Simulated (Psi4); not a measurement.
# HF/STO-3G run of GeNH4Cl (SMILES [NH2][GeH2][Cl])

What is the energy change on altering one bond length of GeNH4Cl at HF/STO-3G? 

The results are computed with Psi4 1.11.

1 further run of the same task is left out (set aside as unsound or not needed).

## Step 1: The system as given

GeNH4Cl has 7 atoms, charge 0, and is taken as a singlet. As SMILES, `[NH2][GeH2][Cl]`. The coordinates come from a PBE0-D4/def2-TZVP relaxation. This is one conformer, not always the lowest.

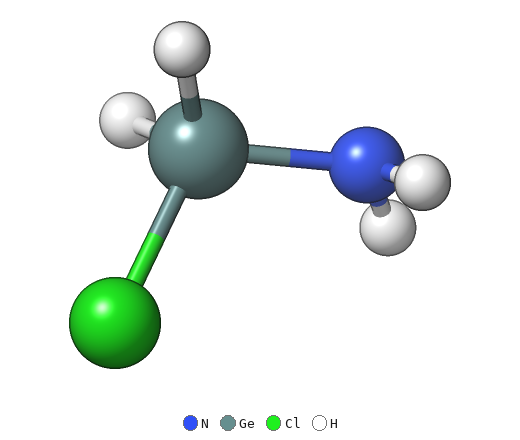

The structure, seen from a chosen angle (nitrogen blue, germanium teal, chlorine green, hydrogen white).

## Step 2: Energy and forces at HF/STO-3G

File input.json:

```json
{
 "schema_name": "qcschema_input",
 "schema_version": 1,
 "molecule": {
  "schema_name": "qcschema_molecule",
  "schema_version": 2,
  "symbols": ["N", "Ge", "Cl", "H", "H", "H", "H"],
  "geometry": [-1.49836384, 0.97415382, -1.36570507, 1.09585218, 0.0062361, 0.66745127, 0.74549696, -3.8826313, 1.95492168, -3.21423517, 0.99550772, -0.52836742, -1.62308577, 0.02777897, -3.01921543, 1.05692382, 1.63442413, 3.05606509, 3.55306306, 0.11584021, -0.85151059],
  "molecular_charge": 0,
  "molecular_multiplicity": 1,
  "fix_symmetry": "c1"
 },
 "driver": "gradient",
 "model": {
  "method": "scf",
  "basis": "STO-3G"
 },
 "keywords": {
  "puream": true,
  "e_convergence": 1e-09,
  "d_convergence": 1e-08,
  "scf_type": "pk",
  "scf_properties": ["MAYER_INDICES", "QUADRUPOLE", "WIBERG_LOWDIN_INDICES"]
 }
}
```

Command:

```sh
psi4 --qcschema input.json -n 1 --memory 1600MB
```

stdout:

```text
[...]
  Running in c1 symmetry.
[...]
  Nuclear repulsion =  274.823479614782116
[...]
  Multiplicity = 1
[...]
  Nalpha       = 30
  Nbeta        = 30
[...]
    Number of basis functions: 36
[...]
   @RHF iter   1: -2562.19802544665708   -3.54948e+00   1.71148e-02 ADIIS/DIIS
[...]
   @RHF iter  10: -2562.47819903954405   -4.09273e-12   2.83530e-09 DIIS
[...]
    Orbital Energies [Eh]
    ---------------------
    Doubly Occupied:
       1A   -400.629581     2A   -103.612134     3A    -50.470953
       4A    -45.535286     5A    -45.534573     6A    -45.534448
       7A    -15.282767     8A    -10.306354     9A     -7.749803
      10A     -7.744966    11A     -7.744895    12A     -6.552832
      13A     -4.595687    14A     -4.593071    15A     -4.592924
      16A     -1.085662    17A     -0.981826    18A     -0.736908
      19A     -0.735025    20A     -0.733309    21A     -0.732932
      22A     -0.729794    23A     -0.663152    24A     -0.601845
      25A     -0.478932    26A     -0.466441    27A     -0.440228
      28A     -0.369984    29A     -0.363827    30A     -0.332729
[...]
  @RHF Final Energy: -2562.47819903954405
   => Energetics <=
    Nuclear Repulsion Energy =            274.8234796147821157
    One-Electron Energy =               -4134.7376250210072612
    Two-Electron Energy =                1297.4359463666808097
    Total Energy =                      -2562.4781990395440516
[...]
 Multipole Moments:
 ------------------------------------------------------------------------------------
     Multipole            Electronic (a.u.)      Nuclear  (a.u.)        Total (a.u.)
 ------------------------------------------------------------------------------------
 L = 1.  Multiply by 2.5417464519 to convert [e a0] to [Debye]
 Dipole X            :          3.4783311           -3.5654866           -0.0871555
 Dipole Y            :          0.7930795           -0.0182592            0.7748203
 Dipole Z            :          1.9132502           -2.2701227           -0.3568725
 Magnitude           :                                                    0.8574967
 L = 2.  Multiply by 1.3450342976 to convert [e a0^2] to [Debye ang]
 Quadrupole XX       :        -91.7135534           67.6638496          -24.0497037
 Quadrupole XY       :         26.4077067          -25.6221767            0.7855300
[...]
  -Total Gradient:
     Atom            X                  Y                   Z
    ------   -----------------  -----------------  -----------------
       1       -0.040712136937     0.005747024337    -0.028322218522
       2       -0.005037193589    -0.029358272202     0.008155724572
       3        0.001049412822    -0.004880902954     0.002567552660
       4        0.012683261941     0.000915885885    -0.002165494506
       5        0.004569479656     0.005899646551     0.010627340795
       6       -0.001845170441     0.020316113064     0.028946188399
       7        0.029292346520     0.001360505415    -0.019809093403
[...]
```

The result, in JSON:

```text
{
 "driver": "gradient",
 "model": {
  "method": "scf",
  "basis": "STO-3G"
 },
 "success": true,
 "return_result": [-0.040712136937226195, 0.005747024336618889, -0.028322218521731696, -0.005037193588960112, -0.029358272202053087, 0.008155724572251614, 0.0010494128221830521, -0.00488090295388019, 0.00256755265958257, 0.012683261940705959, 0.000915885885443027, -0.002165494505891652, 0.004569479656228646, 0.00589964655064637, 0.01062734079520794, -0.001845170440914143, 0.02031611306393377, 0.028946188399267714, 0.02929234652004728, 0.0013605054146549108, -0.01980909340309224],
 "properties": {
  "calcinfo_nbasis": 36,
  "calcinfo_nmo": 36,
  "calcinfo_nalpha": 30,
  "calcinfo_nbeta": 30,
  "calcinfo_natom": 7,
  "nuclear_repulsion_energy": 274.8234796147821,
  "return_energy": -2562.478199039544,
  "return_gradient": [-0.040712136937226195, 0.005747024336618889, -0.028322218521731696, -0.005037193588960112, -0.029358272202053087, 0.008155724572251614, 0.0010494128221830521, -0.00488090295388019, 0.00256755265958257, 0.012683261940705959, 0.000915885885443027, -0.002165494505891652, 0.004569479656228646, 0.00589964655064637, 0.01062734079520794, -0.001845170440914143, 0.02031611306393377, 0.028946188399267714, 0.02929234652004728, 0.0013605054146549108, -0.01980909340309224],
  "scf_one_electron_energy": -4134.737625021007,
  "scf_two_electron_energy": 1297.4359463666808,
  "scf_dipole_moment": [-0.0871555069550638, 0.7748202878307984, -0.3568724667766938],
  "scf_total_energy": -2562.478199039544,
  "scf_total_gradient": [-0.040712136937226195, 0.005747024336618889, -0.028322218521731696, -0.005037193588960112, -0.029358272202053087, 0.008155724572251614, 0.0010494128221830521, -0.00488090295388019, 0.00256755265958257, 0.012683261940705959, 0.000915885885443027, -0.002165494505891652, 0.004569479656228646, 0.00589964655064637, 0.01062734079520794, -0.001845170440914143, 0.02031611306393377, 0.028946188399267714, 0.02929234652004728, 0.0013605054146549108, -0.01980909340309224],
  "scf_iterations": 10
 }
}
```

Run time: 1.7 s. Hardware: 1 thread of Intel Xeon 6975P-C (Granite Rapids), shared host; peak memory 0.2 GiB.

## Step 3: The distorted shape: the energy at HF/STO-3G

File calc.py:

```python
import psi4

psi4.set_memory('1600 MB')
psi4.set_num_threads(1)
psi4.core.set_output_file('run.log', False)

m = psi4.geometry("""
0 1
N     -1.443071     0.486499    -0.320787
Ge    -0.070271    -0.025701     0.755113
Cl    -0.255671    -2.083601     1.436413
H     -2.351071     0.497799     0.122313
H     -1.509071    -0.014301    -1.195787
H     -0.090871     0.835899     2.019113
H      1.880200     0.061300    -0.450600
symmetry c1
no_reorient
no_com
""")

options = {'basis': 'STO-3G', 'puream': True, 'e_convergence': 1e-09, 'd_convergence': 1e-08, 'scf_type': 'pk'}
psi4.set_options(options)

e, wfn = psi4.energy('hf', return_wfn=True)
psi4.oeprop(wfn, 'MAYER_INDICES', 'QUADRUPOLE', 'WIBERG_LOWDIN_INDICES', title='HF')
print('E =', round(e, 9))
```

Command:

```sh
python calc.py
```

run.log:

```text
[...]
  Running in c1 symmetry.
[...]
  Nuclear repulsion =  270.292811220278111
[...]
  Multiplicity = 1
[...]
  Nalpha       = 30
  Nbeta        = 30
[...]
    Number of basis functions: 36
[...]
   @RHF iter   1: -2561.93019427091849   -3.53655e+00   1.78284e-02 DIIS/ADIIS
[...]
   @RHF iter  10: -2562.33418524061744   -1.18234e-11   6.82909e-09 DIIS
[...]
    Orbital Energies [Eh]
    ---------------------
    Doubly Occupied:
       1A   -400.614160     2A   -103.618491     3A    -50.455974
       4A    -45.520449     5A    -45.519724     6A    -45.519244
       7A    -15.285532     8A    -10.312258     9A     -7.755694
      10A     -7.750863    11A     -7.750801    12A     -6.543993
      13A     -4.586816    14A     -4.584130    15A     -4.583801
      16A     -1.087482    17A     -0.984441    18A     -0.726604
      19A     -0.724572    20A     -0.723896    21A     -0.721963
      22A     -0.720155    23A     -0.638069    24A     -0.598922
      25A     -0.477449    26A     -0.446114    27A     -0.398052
      28A     -0.371323    29A     -0.337183    30A     -0.304063
[...]
  @RHF Final Energy: -2562.33418524061744
   => Energetics <=
    Nuclear Repulsion Energy =            270.2928112202781108
    One-Electron Energy =               -4125.9295578331093566
    Two-Electron Energy =                1293.3025613722140861
    Total Energy =                      -2562.3341852406174439
[...]
 Multipole Moments:
 ------------------------------------------------------------------------------------
     Multipole            Electronic (a.u.)      Nuclear  (a.u.)        Total (a.u.)
 ------------------------------------------------------------------------------------
 L = 1.  Multiply by 2.5417464519 to convert [e a0] to [Debye]
 Dipole X            :         35.2655767          -35.4652253           -0.1996486
 Dipole Y            :         60.1875711          -59.4459821            0.7415890
 Dipole Z            :        -88.7985129           88.4999695           -0.2985434
 Magnitude           :                                                    0.8239793
 L = 2.  Multiply by 1.3450342976 to convert [e a0^2] to [Debye ang]
 Quadrupole XX       :       -121.1358752           97.1139786          -24.0218965
 Quadrupole XY       :        -10.5648616           11.0350210            0.4701594
[...]
```

The script printed:

```text
E = -2562.334185241
```

It took 1.4 s on 1 thread of Intel Xeon 6975P-C (Granite Rapids), shared host; peak memory 0.2 GiB.

## Step 4: Results

At HF/STO-3G:

| quantity | value |
| --- | --- |
| first shape: total energy | -2562.47820 Eh |
| first shape: dipole moment | 2.18 D |
| first shape: HOMO energy | -9.05 eV |
| first shape: LUMO energy | 8.72 eV |
| first shape: HOMO–LUMO gap | 17.77 eV |
| first shape: largest force on an atom | 2.567 eV/Å |
| distorted shape: total energy | -2562.33419 Eh |
| distorted shape: dipole moment | 2.09 D |
| distorted shape: HOMO energy | -8.27 eV |
| distorted shape: LUMO energy | 4.94 eV |
| distorted shape: HOMO–LUMO gap | 13.22 eV |
| energy change with the Ge2–H7 bond stretched from 1.530 to 2.295 Å | 3.919 eV |

What this shows: With the Ge2–H7 bond stretched from 1.530 to 2.295 Å the energy rises by 3.92 eV (378 kJ/mol). The first shape isn't relaxed at this level, so the change isn't measured from a minimum. The minimal basis adds a large error of its own. The largest force (first shape) is 2.57 eV/Å: the shape isn't a stationary point for this species at this level.
